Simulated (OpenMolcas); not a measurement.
C3H7I: excited-state calculation (part 1 of 3)

The run: excited-state calculation of C3H7I. Method and program: CASSCF/ANO-RCC-VDZ, DKH2 (OpenMolcas 26.06).

The geometry comes from this level: GFN2-xTB.

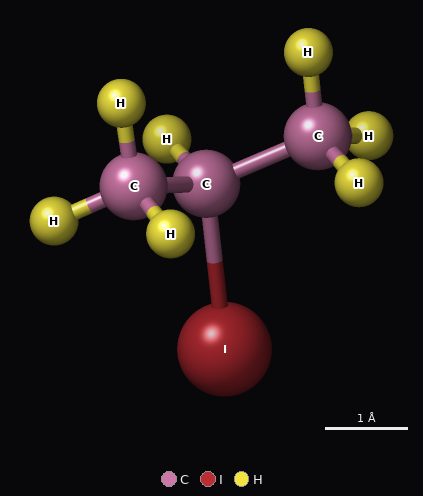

*The structure (ball-and-stick view, seen at a tilt).*

### Input file
```
&GATEWAY
  Coord
  11
  angstrom
  C        0.026480       0.885440      -0.944730
  C       -0.217700      -0.440420      -0.255210
  C        0.408110      -0.500540       1.122410
  I       -2.372910      -0.798250      -0.096990
  H       -0.436000       0.910450      -1.929140
  H       -0.370910       1.709020      -0.354320
  H        1.099370       1.036230      -1.065790
  H        0.140630      -1.263810      -0.873530
  H        0.020010       0.291300       1.760430
  H        0.216010      -1.457540       1.602990
  H        1.486930      -0.371880       1.033880
  Basis = ANO-RCC-VDZ
  Group = NoSym
  RICD

&SEWARD

&RASSCF
  FileOrb = $CurrDir/step1.ScfOrb
  Spin = 1
  Nactel = 6 0 0
  Inactive = 36
  Ras2 = 6
  CIRoot = 3 3 1
  OrbListing = Nothing
  OrbAppear = Compact
```

Command:
```bash
export MOLCAS_MEM=1860
pymolcas step2.input > step2.log
```

### What the program printed
```
--- Start Module: gateway ---

                                              &GATEWAY

                       available to each process: 1.9 GB of memory, 1 thread

++    Symmetry information:
      ---------------------

                    Character Table for C1

                             E
                    a        1  x, y, xy, Rz, z, xz, Ry, yz, Rx, I
--

++    Basis set information:
      ----------------------

      Basis set label: C.ANO-RCC...3S2P.

      Electronic valence basis set:
      ------------------
      Associated Effective Charge   6.000000 au
      Associated Actual Charge      6.000000 au
      Nuclear Model: Point charge

      Shell  nPrim  nBasis  Cartesian Spherical Contaminant
         s      14       3        X
         p       9       2        X

      Basis set label: I.ANO-RCC...6S5P2D.

      Electronic valence basis set:
      ------------------
      Associated Effective Charge  53.000000 au
      Associated Actual Charge     53.000000 au
      Nuclear Model: Point charge

      Shell  nPrim  nBasis  Cartesian Spherical Contaminant
         s      22       6        X
         p      19       5        X
         d      13       2                 X

      Basis set label: H.ANO-RCC...2S.

      Electronic valence basis set:
      ------------------
      Associated Effective Charge   1.000000 au
      Associated Actual Charge      1.000000 au
      Nuclear Model: Point charge

      Shell  nPrim  nBasis  Cartesian Spherical Contaminant
         s       8       2        X
--

++    Molecular structure info:
      -------------------------

                    ************************************************
                    **** Cartesian Coordinates / bohr, angstrom ****
                    ************************************************

     Center  Label                x              y              z                     x              y              z
        1      C1               0.050040       1.673239      -1.785281              0.026480       0.885440      -0.944730
        2      C2              -0.411393      -0.832273      -0.482277             -0.217700      -0.440420      -0.255210
        3      C3               0.771216      -0.945884       2.121048              0.408110      -0.500540       1.122410
        4      I4              -4.484150      -1.508474      -0.183285             -2.372910      -0.798250      -0.096990
        5      H5              -0.823921       1.720501      -3.645546             -0.436000       0.910450      -1.929140
        6      H6              -0.700918       3.229580      -0.669568             -0.370910       1.709020      -0.354320
        7      H7               2.077508       1.958191      -2.014051              1.099370       1.036230      -1.065790
        8      H8               0.265752      -2.388255      -1.650732              0.140630      -1.263810      -0.873530
        9      H9               0.037813       0.550477       3.326731              0.020010       0.291300       1.760430
       10      H10              0.408200      -2.754351       3.029212              0.216010      -1.457540       1.602990
       11      H11              2.809890      -0.702751       1.953750              1.486930      -0.371880       1.033880

                    ***************************************
                    *    InterNuclear Distances / bohr    *
                    ***************************************

               1 C1            2 C2            3 C3            4 I4            5 H5            6 H6
    1 C1       0.000000
    2 C2       2.861526        0.000000
    3 C3       4.758077        2.861603        0.000000
    4 I4       5.766157        4.139322        5.765876        0.000000
    5 H5       2.055876        4.085720        6.550395        5.984214        0.000000
    6 H6       2.056927        4.076463        5.233470        6.082636        3.338996        0.000000
    7 H7       2.060136        4.040749        5.219108        7.643614        3.337149        3.338221
    8 H8       4.069443        2.060314        4.069675        5.048662        4.695588        5.784220
    9 H9       5.233871        4.077048        2.056854        6.083390        7.122091        4.867619
   10 H10      6.550663        4.086156        2.055991        5.983931        8.129872        7.121696
   11 H11      5.219431        4.040752        2.059926        7.643241        7.101328        5.888192

               7 H7            8 H8            9 H9           10 H10          11 H11
    7 H7       0.000000
    8 H8       4.722928        0.000000
    9 H9       5.887781        5.784742        0.000000
   10 H10      7.101348        4.696403        3.338802        0.000000
   11 H11      4.833264        4.722908        3.337674        3.336735        0.000000

                    *******************************************
                    *    InterNuclear Distances / angstrom    *
                    *******************************************

               1 C1            2 C2            3 C3            4 I4            5 H5            6 H6
    1 C1       0.000000
    2 C2       1.514254        0.000000
    3 C3       2.517866        1.514295        0.000000
    4 I4       3.051319        2.190435        3.051170        0.000000
    5 H5       1.087923        2.162070        3.466320        3.166710        0.000000
    6 H6       1.088479        2.157171        2.769433        3.218793        1.766921        0.000000
    7 H7       1.090177        2.138272        2.761833        4.044826        1.765943        1.766510
    8 H8       2.153457        1.090271        2.153579        2.671637        2.484798        3.060877
    9 H9       2.769645        2.157481        1.088440        3.219192        3.768848        2.575833
   10 H10      3.466461        2.162301        1.087984        3.166560        4.302143        3.768639
   11 H11      2.762004        2.138274        1.090066        4.044629        3.757861        3.115897

               7 H7            8 H8            9 H9           10 H10          11 H11
    7 H7       0.000000
    8 H8       2.499266        0.000000
    9 H9       3.115679        3.061154        0.000000
   10 H10      3.757872        2.485229        1.766818        0.000000
   11 H11      2.557653        2.499255        1.766221        1.765724        0.000000

                    **************************************
                    *    Valence Bond Angles / degree    *
                    **************************************
                          Atom centers                 Phi
                      2 C2       1 C1       5 H5       111.32
                      2 C2       1 C1       6 H6       110.89
                      2 C2       1 C1       7 H7       109.29
                      5 H5       1 C1       6 H6       108.55
                      5 H5       1 C1       7 H7       108.34
                      6 H6       1 C1       7 H7       108.35
                      1 C1       2 C2       3 C3       112.48
                      1 C1       2 C2       8 H8       110.49
                      3 C3       2 C2       8 H8       110.50
                      2 C2       3 C3       9 H9       110.92
                      2 C2       3 C3      10 H10      111.33
                      2 C2       3 C3      11 H11      109.30
                      9 H9       3 C3      10 H10      108.54
                      9 H9       3 C3      11 H11      108.34
                     10 H10      3 C3      11 H11      108.33

           ***************************************************************
           *              Valence Dihedral Angles / degree               *
           ***************************************************************
                    Atom centers                       Phi1     Phi2     Theta
           5 H5       1 C1       2 C2       8 H8        111.32   110.49    56.36
           6 H6       1 C1       2 C2       8 H8        110.89   110.49   177.34
           7 H7       1 C1       2 C2       8 H8        109.29   110.49   -63.28
           3 C3       2 C2       1 C1       5 H5        112.48   111.32  -179.64
           3 C3       2 C2       1 C1       6 H6        112.48   110.89   -58.67
           3 C3       2 C2       1 C1       7 H7        112.48   109.29    60.72
           1 C1       2 C2       3 C3       9 H9        112.48   110.92    58.65
           1 C1       2 C2       3 C3      10 H10       112.48   111.33   179.63
           1 C1       2 C2       3 C3      11 H11       112.48   109.30   -60.74
           8 H8       2 C2       3 C3       9 H9        110.50   110.92  -177.36
           8 H8       2 C2       3 C3      10 H10       110.50   111.33   -56.38
           8 H8       2 C2       3 C3      11 H11       110.50   109.30    63.25
--

            Nuclear Potential Energy            322.41905609 au

--- Stop Module: gateway /rc=_RC_ALL_IS_WELL_ ---
--- Module gateway spent 4 seconds ---

--- Start Module: seward ---

                                              &SEWARD

                       available to each process: 1.9 GB of memory, 1 thread

               SEWARD will generate:
                  Multipole Moment integrals up to order  2
                  Kinetic Energy integrals
                  Nuclear Attraction integrals (point charge)
                  One-Electron Hamiltonian integrals
                  Velocity integrals
                  Relativistic Douglas-Kroll-Hess integrals:
                    - Parametrization         : EXP
                    - DKH order of Hamiltonian: 2
                    - DKH order of Properties : 0
                         - multipole moment operators
                         - electric potential operators
                         - contact operators
                  Orbital angular momentum around ( -3.2951  -1.1242  -0.1452 )
                  Velocity quadrupole around ( -3.2951  -1.1242  -0.1452 )
                  Atomic mean-field integrals
                  RI decomposed two-electron repulsion integrals stored Cholesky style
                   - acCD auxiliary basis
                   - CD Threshold:   1.00E-04

                   Integrals are discarded if absolute value <: 1.00E-14
                   Integral cutoff threshold is set to       <: 1.00E-16

            Nuclear Potential Energy            322.41905609 au

      Basis set specifications :
      Symmetry species         a
      Basis functions           72

--- Stop Module: seward /rc=_RC_ALL_IS_WELL_ ---
--- Module seward spent 2 seconds ---

--- Start Module: rasscf ---

                                              &RASSCF

                       available to each process: 1.9 GB of memory, 1 thread

      Header of the ONEINT file:
      --------------------------

      OrdInt status: non-squared

      Cartesian coordinates in angstrom:
      -----------------------------------------------------
      No.  Label        X            Y            Z
      -----------------------------------------------------
       1   C1         0.02648000   0.88544000  -0.94473000
       2   C2        -0.21770000  -0.44042000  -0.25521000
       3   C3         0.40811000  -0.50054000   1.12241000
       4   I4        -2.37291000  -0.79825000  -0.09699000
       5   H5        -0.43600000   0.91045000  -1.92914000
       6   H6        -0.37091000   1.70902000  -0.35432000
       7   H7         1.09937000   1.03623000  -1.06579000
       8   H8         0.14063000  -1.26381000  -0.87353000
       9   H9         0.02001000   0.29130000   1.76043000
      10   H10        0.21601000  -1.45754000   1.60299000
      11   H11        1.48693000  -0.37188000   1.03388000
      -----------------------------------------------------
      Nuclear repulsion energy =  322.41905609

++    Wave function specifications:
      -----------------------------

      Number of closed shell electrons          72
      Number of electrons in active shells       6
      Max number of holes in RAS1 space          0
      Max nr of electrons in RAS3 space          0
      Number of inactive orbitals               36
      Number of active orbitals                  6
      Number of secondary orbitals              30
      Spin quantum number                      0.0
      State symmetry                             1
--

++    Orbital specifications:
      -----------------------

      Symmetry species                           1
                                                 a
      Frozen orbitals                            0
      Inactive orbitals                         36
      Active orbitals                            6
      RAS1 orbitals                              0
      RAS2 orbitals                              6
      RAS3 orbitals                              0
      Secondary orbitals                        30
      Deleted orbitals                           0
      Number of basis functions                 72
--

++    CI expansion specifications:
      ----------------------------

      Number of CSFs                           175
      Number of spin combinations              210
      Number of determinants                   400
      Number of root(s) required                 3
      Root chosen for geometry opt.              3
      CI roots used                              1     2     3
      weights                                0.333 0.333 0.333
      highest root included in the CI            3
      max. size of the explicit Hamiltonian    175
--

++    Optimization specifications:
      ----------------------------

      RASSCF algorithm: LK RI/DF
      Maximum number of macro iterations       200
      Maximum number of SX iterations          100
      Threshold for RASSCF energy            1.000E-08
      Threshold for max MO rotation          1.000E-01
      Threshold for max BLB element          1.000E-04
      Level shift parameter                  5.000E-01
      Make Quasi-Newton update
--

      The MO-coefficients are taken from the file:
      step1.ScfOrb
      Title: SCF orbitals

      Total molecular charge    0.00

      ************************************************************************************************************************
      *                                            Wave function control section                                             *
      ************************************************************************************************************************

                                         RASSCF iterations: Energy and convergence statistics
                                         ----------------------------------------------------
```

Run time: the OpenMolcas run behind this (11 atoms in its input) took 13 s (wall time) on one thread of Arm Neoverse V1. The host was shared with other jobs, which can slow a run.
